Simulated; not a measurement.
```sh
dft run in.yaml --threads 2 --pin off --events-out ev --progress --plain --max-ram 4352MiB
```

```yaml
crystal:
  periodic: [false, false, false]
  atoms:
    - {symbol: C, position_ang: [-1.269650, 1.015569, 0.267924]}
    - {symbol: B, position_ang: [-0.263086, -0.166181, 0.454359]}
    - {symbol: O, position_ang: [-0.447803, -0.991239, 1.518119]}
    - {symbol: Si, position_ang: [1.286012, -0.483426, -0.841485]}
    - {symbol: H, position_ang: [-0.739503, 1.974683, 0.265081]}
    - {symbol: H, position_ang: [-1.760924, 0.951813, -0.709553]}
    - {symbol: H, position_ang: [-2.037767, 1.043039, 1.044476]}
    - {symbol: H, position_ang: [0.199811, -1.697740, 1.582393]}
    - {symbol: H, position_ang: [2.093437, -1.677381, -0.444656]}
    - {symbol: H, position_ang: [2.207998, 0.687303, -0.885100]}
    - {symbol: H, position_ang: [0.797077, -0.713540, -2.230859]}
basis:
  gaussian: {orbitals: def2-SVP}
hamiltonian: {xc: {name: wB97M-V}}
output: {orbitals: {seedname: orbitals}}
```

Work out the structure from the coordinates.

It has 11 atoms: 1 carbon, 7 hydrogen, 1 boron, 1 oxygen and 1 silicon (CH7BOSi). SMILES: `CB(O)[SiH3]`. It has no ring. Among its groups: Si–H bond. This geometry has Cs symmetry. Coordination: 1 C tetrahedral; 1 B trigonal planar; 1 O bent; 1 Si tetrahedral.

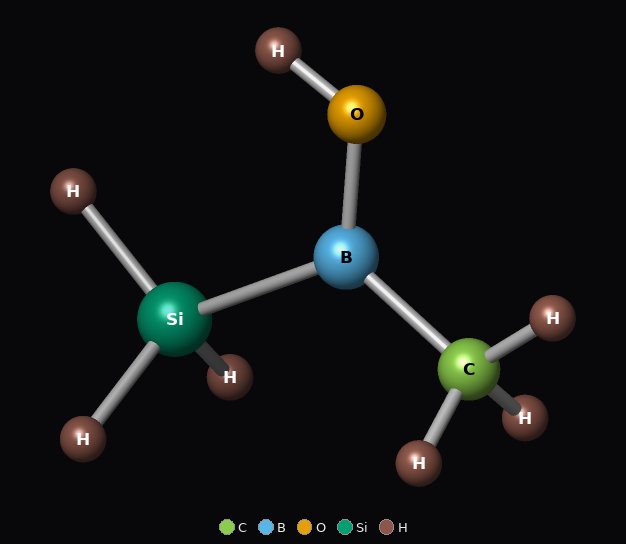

Timing: the wB97M-V/def2-SVP single point behind this (11 atoms in its input) took 4.8 s (wall time) on 2 threads of Intel Xeon Platinum 8259CL. The host was shared, so the time is rough. The program was a development build.
